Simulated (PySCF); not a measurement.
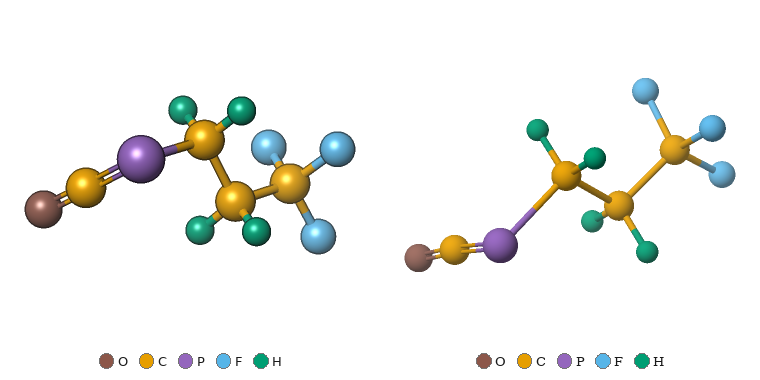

Both panels show the same species.

The geometry was computed by an optimisation with GFN2-xTB. No frequency run is at hand to confirm it as a minimum.

Give the formula.

C₄H₄F₃OP, 13 atoms: 4 carbon, 4 hydrogen, 3 fluorine, 1 oxygen and 1 phosphorus.

How many bonds of each kind are drawn?

4 C–H, 3 C–F, 2 C–P, 2 C–C, 1 C–O.

The parts below concern this one geometry. Atoms keep their numbers from picture to picture.

**Geometry**

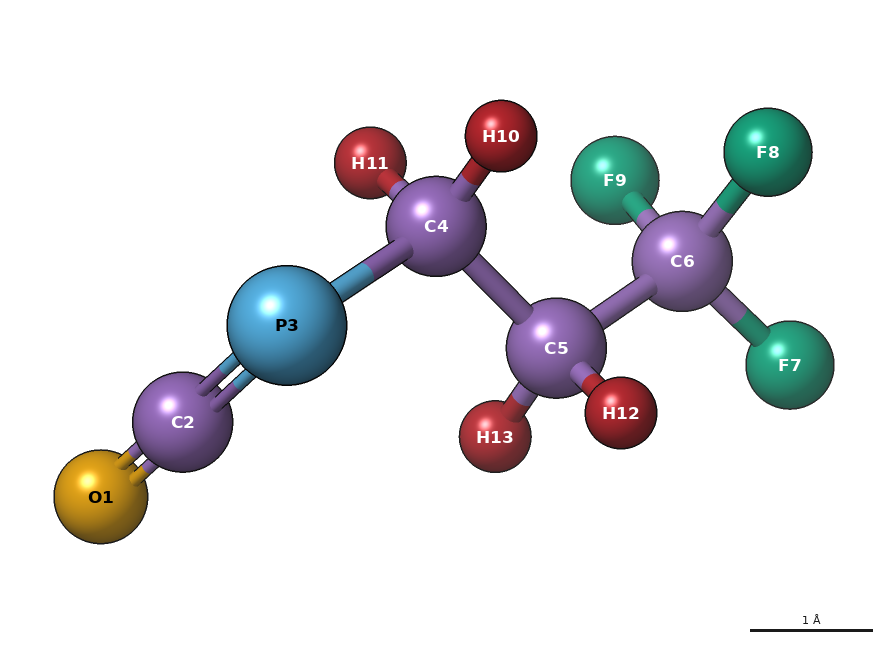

Numbered structure. No frequency run is at hand to confirm it as a minimum.

Estimate the angles C2–P3–C4, P3–C4–C5, C4–C5–C6, C4–C5–H12, C5–C4–H10, C5–C4–H11, C5–C6–F7, C5–C6–F8, C6–C5–H12, C6–C5–H13, F7–C6–F8, F8–C6–F9.

```json
{"angle": "C2–P3–C4", "degrees": "96.1"}
{"angle": "P3–C4–C5", "degrees": "112.3"}
{"angle": "C4–C5–C6", "degrees": "110.5"}
{"angle": "C4–C5–H12", "degrees": "111.0"}
{"angle": "C5–C4–H10", "degrees": "109.8"}
{"angle": "C5–C4–H11", "degrees": "110.9"}
{"angle": "C5–C6–F7", "degrees": "112.0"}
{"angle": "C5–C6–F8", "degrees": "112.4"}
{"angle": "C6–C5–H12", "degrees": "107.6"}
{"angle": "C6–C5–H13", "degrees": "107.5"}
{"angle": "F7–C6–F8", "degrees": "106.6"}
{"angle": "F8–C6–F9", "degrees": "106.5"}
```

**Quadrupole coupling**

No frequency run is at hand to confirm it as a minimum. Electric field gradients from the ground-state density, B3LYP/pcJ-1 (PySCF 2.14.0), non-relativistic apart from any core potentials.

Give the largest field-gradient component, the quadrupole coupling constant and the asymmetry for 17O at O1 (Q = −25.6 mb), 2H at H10 (Q = 2.86 mb), 2H at H11 (Q = 2.86 mb), 2H at H12 (Q = 2.86 mb), 2H at H13 (Q = 2.86 mb).

| atom | V_zz (a.u.) | e²qQ/h (MHz) | η |
| --- | --- | --- | --- |
| O1 | −0.763 | 4.59 | 0.76 |
| H10 | 0.286 | 0.192 | 0.04 |
| H11 | 0.289 | 0.194 | 0.02 |
| H12 | 0.284 | 0.191 | 0.05 |
| H13 | 0.285 | 0.191 | 0.06 |

**Spin–spin coupling**

No frequency run is at hand to confirm it as a minimum. Properties computed with B3LYP/pcJ-1 indirect spin-spin coupling, non-relativistic, gas phase (PySCF 2.14.0). Isotopes: 13C, 19F, 1H, 17O, 31P.

Give the spin–spin coupling constants of these pairs, with the number of bonds between them: P3/C4, P3/C5, F7/F8, C4/F8, F8/H12, F8/H13.

```json
{"pair": "P3, C4", "bonds apart": "1", "J (Hz)": "−44.2"}
{"pair": "P3, C5", "bonds apart": "2", "J (Hz)": "−2.3"}
{"pair": "F7, F8", "bonds apart": "2", "J (Hz)": "72.7"}
{"pair": "C4, F8", "bonds apart": "3", "J (Hz)": "0.9"}
{"pair": "F8, H12", "bonds apart": "3", "J (Hz)": "0.7"}
{"pair": "F8, H13", "bonds apart": "3", "J (Hz)": "23.3"}
```

Density functionals are unreliable for couplings to fluorine, so those rows may be far off.

**Dipole moment**

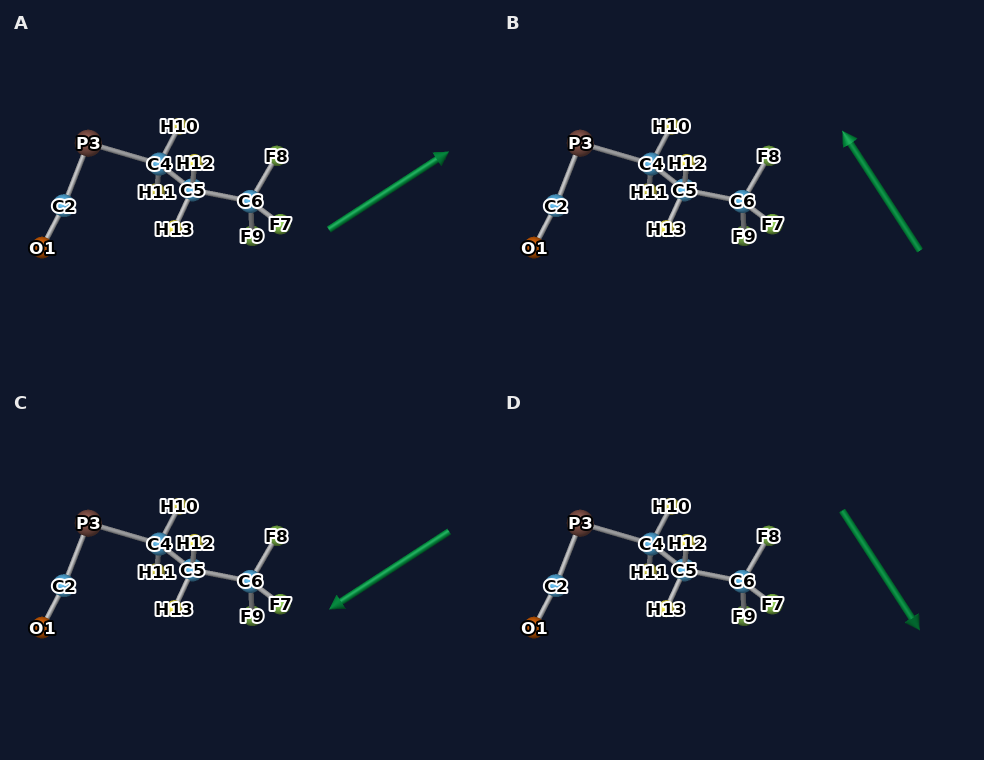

The same molecule four times, each with an arrow. No frequency run is at hand to confirm it as a minimum. Properties computed with B3LYP/pcJ-1, gas phase (PySCF 2.14.0).

Which arrow points along the dipole moment, from the negative to the positive end?

B. The dipole moment is 1.04 D; it points from the side of F7, F9 to the side of P3 (the outermost atoms at the two ends).

The geometry is semi-empirical. Around P such bond lengths and angles can be off by a tenth of an ångström or more and by several degrees, and values that hang on the shape move with them.

The B3LYP/pcJ-1 indirect spin-spin coupling run behind this (13 atoms in its input) took 3.2 min of wall time on one thread (processor not recorded).
